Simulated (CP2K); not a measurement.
# A workflow on WHO2F3 (SMILES [O]=[W]([OH])([F])([F])[F]), part 2 of 4

CP2K 2026.2. The steps go on from the part before.

## 3. A geometry optimisation at PM6 (held atoms (6, 2), held value 1.7885 angstrom, restraint k 0.5 a.u.) (run 2)

The input, gas.inp:

```
&GLOBAL
   PROJECT gas
   RUN_TYPE GEO_OPT
   PRINT_LEVEL LOW
&END

&FORCE_EVAL
   METHOD QS
   &DFT
      &QS
         METHOD PM6
         EPS_DEFAULT 1.0E-10
         &SE
            &COULOMB
               CUTOFF [angstrom] 50
               RC_RANGE [angstrom] 0
            &END
            &EXCHANGE
               CUTOFF [angstrom] 50
               RC_RANGE [angstrom] 0
            &END
         &END
      &END
      &POISSON
         PERIODIC NONE
         POISSON_SOLVER ANALYTIC
      &END
      &SCF
         SCF_GUESS ATOMIC
         EPS_SCF 1.0E-07
         MAX_SCF 100
         ADDED_MOS 4
         &DIAGONALIZATION
            ALGORITHM STANDARD
         &END
         &MIXING
            METHOD DIRECT_P_MIXING
            ALPHA 0.4
         &END
         &SMEAR ON
            METHOD FERMI_DIRAC
            ELECTRONIC_TEMPERATURE [K] 300
         &END
      &END
      &PRINT
         &MOMENTS
            PERIODIC F
            REFERENCE COM
            MAX_MOMENT 1
         &END
         &MULLIKEN OFF
         &END
         &HIRSHFELD OFF
         &END
      &END
   &END
   &SUBSYS
      &CELL
         ABC 15.5 14.8 14.7
         PERIODIC NONE
      &END
      &COORD
         O     -1.555296    -0.575515     0.861520
         W     -0.343936     0.208295     0.005480
         O      1.247514    -0.624465     0.390350
         F     -0.203266    -0.554295    -1.710790
         F     -1.181616     1.570985    -0.943650
         F      0.263340     1.585010     0.972230
         H      1.965104    -1.175105     0.730270
      &END
      &TOPOLOGY
         &CENTER_COORDINATES
         &END
      &END
      &COLVAR
         &DISTANCE
            ATOMS 6 2
         &END
      &END
   &END
&END

&MOTION
   &GEO_OPT
      OPTIMIZER BFGS
      MAX_ITER 100
      MAX_FORCE 0.001
      RMS_FORCE 6.7E-04
   &END
   &CONSTRAINT
      &COLLECTIVE
         COLVAR 1
         INTERMOLECULAR T
         TARGET [angstrom] 1.7885
         &RESTRAINT
            K 0.5
         &END
      &END
   &END
   &PRINT
      &TRAJECTORY
         &EACH
            GEO_OPT 1
         &END
      &END
      &FORCES ON
         &EACH
            GEO_OPT 1
         &END
      &END
      &RESTART OFF
      &END
      &RESTART_HISTORY OFF
      &END
   &END
&END
```

The run is started by

```
$ OMP_NUM_THREADS=1 cp2k.psmp gas.inp > gas.out
```

The log of the run:

```text
CP2K| version string:                                       CP2K version 2026.2
 CP2K| Input file name                                                   gas.inp

 GLOBAL| Basis set file name                                           BASIS_SET
 GLOBAL| Potential file name                                           POTENTIAL
 GLOBAL| Coordinate file name                                      __STD_INPUT__
 GLOBAL| Method name                                                        CP2K
 GLOBAL| Project name                                                        gas
 GLOBAL| Run type                                                        GEO_OPT
 GLOBAL| FFT library                                                       FFTW3
 GLOBAL| Diagonalization library                                       ScaLAPACK
 GLOBAL| Global print level                                                  LOW
 GLOBAL| Total number of message passing processes                             1
 GLOBAL| Number of threads for this process                                    1
 GLOBAL| CPU model name                                 Intel(R) Xeon(R) 6975P-C

          ----------------------------------------------------------------------
 COLVARS| COLVAR INPUT INDEX:        1
 COLVARS| BOND          >>> ATOMS:                                     6       2
          ----------------------------------------------------------------------
 RESTRAINT| Active restraint on COLLECTIVE section Nr.     1. K [a.u.]= 0.500000

 GENERATE|  Preliminary Number of Bonds generated:                             0
 GENERATE|  Achieved consistency in connectivity generation.

                                   2008 - 2015

 SEMIEMPIRICAL|                             Coulomb Integral cutoff/taper values
 SEMIEMPIRICAL| Cutoff [a.u.]                                             94.486
 SEMIEMPIRICAL| Taper  [a.u.]                                             94.486
 SEMIEMPIRICAL| Range  [a.u.]                                              0.000

 SEMIEMPIRICAL|                            Exchange Integral cutoff/taper values
 SEMIEMPIRICAL| Cutoff [a.u.]                                             94.486
 SEMIEMPIRICAL| Taper  [a.u.]                                             94.486
 SEMIEMPIRICAL| Range  [a.u.]                                              0.000

 TOTAL NUMBERS AND MAXIMUM NUMBERS

  Total number of            - Atomic kinds:                                   4
                             - Atoms:                                          7
                             - Shell sets:                                    14
                             - Shells:                                        14
                             - Primitive Cartesian functions:                 84
                             - Cartesian basis functions:                     31
                             - Spherical basis functions:                     30

  Maximum angular momentum of the orbital basis functions:                     2

 SCF PARAMETERS         Density guess:                                    ATOMIC
                        --------------------------------------------------------
                        max_scf:                                             100
                        max_scf_history:                                       0
                        max_diis:                                              4
                        --------------------------------------------------------
                        eps_scf:                                        1.00E-07
                        eps_scf_history:                                0.00E+00
                        eps_diis:                                       1.00E-01
                        eps_eigval:                                     1.00E-05
                        --------------------------------------------------------
                        level_shift [a.u.]:                             0.000000
                        added MOs                                         4    0
                        --------------------------------------------------------
                        Mixing method:                           DIRECT_P_MIXING
                        --------------------------------------------------------
                        Smear method:                                FERMI_DIRAC
                        Electronic temperature [K]:                        300.0
                        Electronic temperature [a.u.]:                  9.50E-04
                        Accuracy threshold:                             1.00E-10
                        --------------------------------------------------------
                        No outer SCF

 BFGS| Use rational function optimization for step estimation:                NO
 BFGS| Use model Hessian for initial guess:                                  YES
 BFGS| Restart Hessian:                                                       NO
 BFGS| Trust radius:                                                       0.472

 *******************************************************************************
 ***                     STARTING GEOMETRY OPTIMIZATION                      ***
 ***                                   BFGS                                  ***
 *******************************************************************************

 Extrapolation method: initial_guess

 Number of electrons:                                                         40
 Number of occupied orbitals:                                                 20
 Number of molecular orbitals:                                                24

[... 5 lines left out ...]
  Step     Update method      Time    Convergence         Total energy    Change
[... 37 lines left out ...]
 SE_DIPOLE| Moment [a.u.]          -1.22631816       0.66677693      -0.56605848
[... 56 lines left out ...]
  Fermi energy:                                                -0.03577484742727
[... 16 lines left out ...]
 OPT| Total energy [hartree]                                      -80.2357093965
[... 21 lines left out ...]
 OPT| Convergence limit for RMS gradient                            0.0006700000
[... 48 lines left out ...]
  Heat of formation [kcal/mol]:                              -129.56006277343900
[... 22 lines left out ...]
 OPT| Maximum step size is converged                                          NO
[... 30 lines left out ...]
  Step     Update method      Time    Convergence         Total energy    Change
[... 32 lines left out ...]
 SE_DIPOLE| Moment [a.u.]          -1.16866412       0.65024846      -0.45289783
[... 23 lines left out ...]
 OPT| RMS step size is converged                                              NO
[... 53 lines left out ...]
  Electronic entropic energy:                                  -0.00000000000000
[... 10 lines left out ...]
 SE_DIPOLE| Derivative [a.u.]       0.00000000       0.00000000       0.00000000
[... 25 lines left out ...]
 OPT| Maximum gradient is converged                                           NO
[... 48 lines left out ...]
  Total energy [eV]:                                        -2183.42441427465701
[... 24 lines left out ...]
 OPT| Convergence limit for maximum step size                       0.0030000000
[... 12 lines left out ...]
 OPT| RMS gradient is converged                                               NO
[... 48 lines left out ...]
 SE_DIPOLE| Dipole type                                             non-periodic
[... 23 lines left out ...]
 OPT| Convergence limit for RMS step size                           0.0015000000
[... 42 lines left out ...]
  *** SCF run converged in    12 steps ***
[... 15 lines left out ...]
 SE_DIPOLE| Moment [Debye]         -2.97170954       1.53521169      -1.08384062
[... 25 lines left out ...]
 OPT| Convergence limit for maximum gradient                        0.0010000000
[... 46 lines left out ...]
  Fermi energy:                                                -0.03406368407397
[... 16 lines left out ...]
 OPT| Total energy [hartree]                                      -80.2394195596
[... 21 lines left out ...]
 OPT| Convergence limit for RMS gradient                            0.0006700000
[... 47 lines left out ...]
  Heat of formation [kcal/mol]:                              -130.92403564160963
[... 22 lines left out ...]
 OPT| Maximum step size is converged                                          NO
[... 30 lines left out ...]
  Step     Update method      Time    Convergence         Total energy    Change
[... 30 lines left out ...]
 SE_DIPOLE| Moment [a.u.]          -1.18449350       0.57105112      -0.41306235
[... 23 lines left out ...]
 OPT| RMS step size is converged                                              NO
[... 47 lines left out ...]
  Electronic entropic energy:                                  -0.00000000000000
[... 10 lines left out ...]
 SE_DIPOLE| Derivative [a.u.]       0.00000000       0.00000000       0.00000000
[... 25 lines left out ...]
 OPT| Maximum gradient is converged                                          YES
[... 48 lines left out ...]
  Total energy [eV]:                                        -2183.43614490834898
[... 24 lines left out ...]
 OPT| Convergence limit for maximum step size                       0.0030000000
[... 12 lines left out ...]
 OPT| RMS gradient is converged                                              YES
[... 49 lines left out ...]
 SE_DIPOLE| Dipole type                                             non-periodic
[... 23 lines left out ...]
 OPT| Convergence limit for RMS step size                           0.0015000000
[... 41 lines left out ...]
  *** SCF run converged in    11 steps ***
[... 15 lines left out ...]
 SE_DIPOLE| Moment [Debye]         -3.01579349       1.48970706      -1.05466035
[... 25 lines left out ...]
 OPT| Convergence limit for maximum gradient                        0.0010000000
[... 43 lines left out ...]
  Fermi energy:                                                -0.03379036527423
[... 16 lines left out ...]
 OPT| Total energy [hartree]                                      -80.2395731160
[... 21 lines left out ...]
 OPT| Convergence limit for RMS gradient                            0.0006700000
[... 44 lines left out ...]
  Heat of formation [kcal/mol]:                              -130.96702683887577
[... 1 line left out ...]
 SE_DIPOLE| Dipole type                                             non-periodic
 SE_DIPOLE| Moment [a.u.]          -1.18833119       0.58663378      -0.41450596
 SE_DIPOLE| Moment [Debye]         -3.02043633       1.49107421      -1.05356895
 SE_DIPOLE| Derivative [a.u.]       0.00000000       0.00000000       0.00000000

 ENERGY| Total FORCE_EVAL ( QS ) energy [hartree]            -80.239573298649702

 OPT| **************************************************************************
 OPT| Step number                                                             16
 OPT| Optimization method                                                   BFGS
 OPT| Total energy [hartree]                                      -80.2395732986
 OPT| Effective energy change [hartree]                            -0.0000001826
 OPT| Predicted energy change [hartree]                            -0.0000001424
 OPT| Scaling factor                                                0.0000000000
 OPT| Step size                                                     0.0015623382
 OPT| Trust radius                                                  0.4724315332
 OPT| Decrease in energy                                                     YES
 OPT| Used time [s]                                                        0.031
 OPT|
 OPT| Maximum step size                                             0.0015623382
 OPT| Convergence limit for maximum step size                       0.0030000000
 OPT| Maximum step size is converged                                         YES
 OPT|
 OPT| RMS step size                                                 0.0005791653
 OPT| Convergence limit for RMS step size                           0.0015000000
 OPT| RMS step size is converged                                             YES
 OPT|
 OPT| Maximum gradient                                              0.0000548653
 OPT| Convergence limit for maximum gradient                        0.0010000000
 OPT| Maximum gradient is converged                                          YES
 OPT|
 OPT| RMS gradient                                                  0.0000275755
 OPT| Convergence limit for RMS gradient                            0.0006700000
 OPT| RMS gradient is converged                                              YES
 OPT| **************************************************************************
 OPT| Estimated peak process memory after this step [MiB]                    189

 *******************************************************************************
 ***                    GEOMETRY OPTIMIZATION COMPLETED                      ***
 *******************************************************************************

 write_final_structure: Optimization converged, writing XYZ file gladly:
  gas-FINAL-1_16.xyz

 write_final_structure: Optimization converged, writing CIF file gladly:
  gas-FINAL-1_16.cif

 write_final_structure: Done!

                    Reevaluating energy at the minimum

 Extrapolation method: ASPC

 Number of electrons:                                                         40
 Number of occupied orbitals:                                                 20
 Number of molecular orbitals:                                                24

 Number of orbital functions:                                                 30
 Number of independent orbital functions:                                     30

 SCF WAVEFUNCTION OPTIMIZATION

  Step     Update method      Time    Convergence         Total energy    Change
  ------------------------------------------------------------------------------
     1 P_Mix/Diag. 0.40E+00    0.0     0.00027607       -80.2398129895 -8.02E+01
     2 P_Mix/Diag. 0.40E+00    0.0     0.00021005       -80.2398131340 -1.45E-07
     3 DIIS/Diag.  0.22E-04    0.0     0.00026439       -80.2398132427 -1.09E-07
     4 DIIS/Diag.  0.12E-04    0.0     0.00001941       -80.2398134845 -2.42E-07
     5 DIIS/Diag.  0.17E-04    0.0     0.00001348       -80.2398134811  3.40E-09
     6 DIIS/Diag.  0.13E-04    0.0     0.00004618       -80.2398134835 -2.43E-09
     7 DIIS/Diag.  0.38E-06    0.0     0.00000109       -80.2398134871 -3.64E-09
     8 DIIS/Diag.  0.14E-06    0.0     0.00000044       -80.2398134871 -3.79E-12
     9 DIIS/Diag.  0.49E-07    0.0     0.00000008       -80.2398134871 -5.40E-13

  *** SCF run converged in     9 steps ***

  Core-core repulsion energy [eV]:                           3389.44675930936319
  Core Hamiltonian energy [eV]:                             -3685.42553460740919
  Two-electron integral energy [eV]:                        -3774.91518015770089
  Electronic energy [eV]:                                   -5572.88312468626009
  Electronic entropic energy:                                  -0.00000000000000
  Fermi energy:                                                -0.03382682720450

  Total energy [eV]:                                        -2183.43636537689690

  Atomic reference energy [eV]:                              2177.75709802309893
  Heat of formation [kcal/mol]:                              -130.96702683888469

 SE_DIPOLE| Dipole type                                             non-periodic
 SE_DIPOLE| Moment [a.u.]          -1.18833094       0.58663396      -0.41450605
 SE_DIPOLE| Moment [Debye]         -3.02043568       1.49107465      -1.05356918
 SE_DIPOLE| Derivative [a.u.]       0.00000000       0.00000000       0.00000000

 ENERGY| Total FORCE_EVAL ( QS ) energy [hartree]            -80.239573298649603

 MEMORY| Estimated peak process memory [MiB]                                 189

 -------------------------------------------------------------------------------
 -                                                                             -
 -                                T I M I N G                                  -
 -                                                                             -
 -------------------------------------------------------------------------------
 SUBROUTINE                       CALLS  ASD         SELF TIME        TOTAL TIME
                                MAXIMUM       AVERAGE  MAXIMUM  AVERAGE  MAXIMUM
 CP2K                                 1  1.0    0.005    0.005    0.655    0.655
 cp_geo_opt                           1  2.0    0.000    0.000    0.643    0.643
 geoopt_bfgs                          1  3.0    0.003    0.003    0.643    0.643
 cp_eval_at                          18  4.0    0.003    0.003    0.629    0.629
 qs_forces                           17  5.0    0.002    0.002    0.603    0.603
 qs_energies                         18  5.9    0.001    0.001    0.578    0.578
 scf_env_do_scf                      18  6.9    0.001    0.001    0.524    0.524
 scf_env_do_scf_inner_loop          243  8.0    0.013    0.013    0.523    0.523
 qs_scf_new_mos                     243  9.0    0.003    0.003    0.380    0.380
 calculate_dm_sparse                260 10.0    0.002    0.002    0.218    0.218
 cp_dbcsr_plus_fm_fm_t              260 11.0    0.003    0.003    0.216    0.216
 dbcsr_multiply_generic             260 12.0    0.009    0.009    0.156    0.156
 rebuild_ks_matrix                  260  9.8    0.000    0.000    0.124    0.124
 build_se_fock_matrix               260 10.8    0.003    0.003    0.124    0.124
 qs_ks_update_qs_env                243  9.0    0.001    0.001    0.106    0.106
 -------------------------------------------------------------------------------

 -------------------------------------------------------------------------------
```

It took 1.7 s on 1 thread of Intel Xeon 6975P-C (Granite Rapids), shared host; peak memory 0.19 GiB.

The path in brief:

| step | energy from the first frame kept (eV) |
| --- | --- |
| 1 | 0.0000 |
| 2 | -0.0506 |
| 3 | -0.0753 |
| 4 | -0.0847 |
| 5 | -0.0913 |
| 6 | -0.0950 |
| 7 | -0.0980 |
| 8 | -0.1010 |
| 9 | -0.1034 |
| 10 | -0.1046 |
| 11 | -0.1049 |
| 12 | -0.1050 |
| 13 | -0.1051 |
| 14 | -0.1051 |
| 15 | -0.1051 |
| 16 | -0.1051 |
| 17 | -0.1051 |

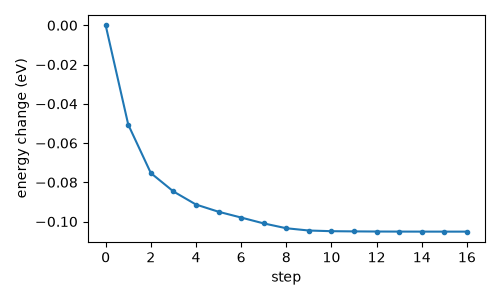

Energy along the run.

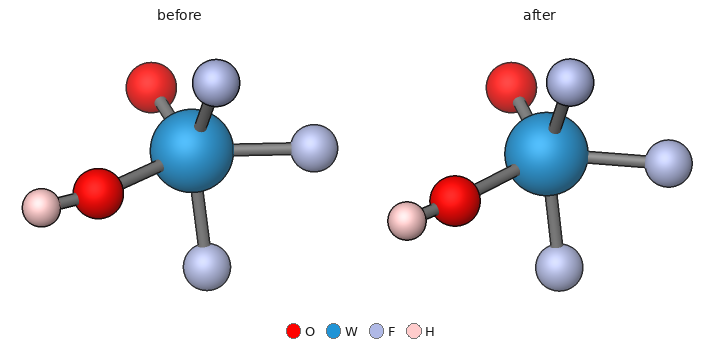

Before and after, at one scale.

After the run. Bond lengths: O1–W2 1.744 Å, W2–O3 1.878 Å, W2–F4 1.852 Å, W2–F5 1.854 Å, W2–F6 1.800 Å, O3–H7 0.908 Å. Some angles: O1–W2–O3 114.7°, O1–W2–F4 107.1°, O1–W2–F5 111.1°, O1–W2–F6 107.4°, O3–W2–F4 85.8°, O3–W2–F5 134.2°, O3–W2–F6 86.7°, F4–W2–F5 80.2°, F4–W2–F6 144.6°, F5–W2–F6 80.6°.

(Part 2 of 4 ends here.)
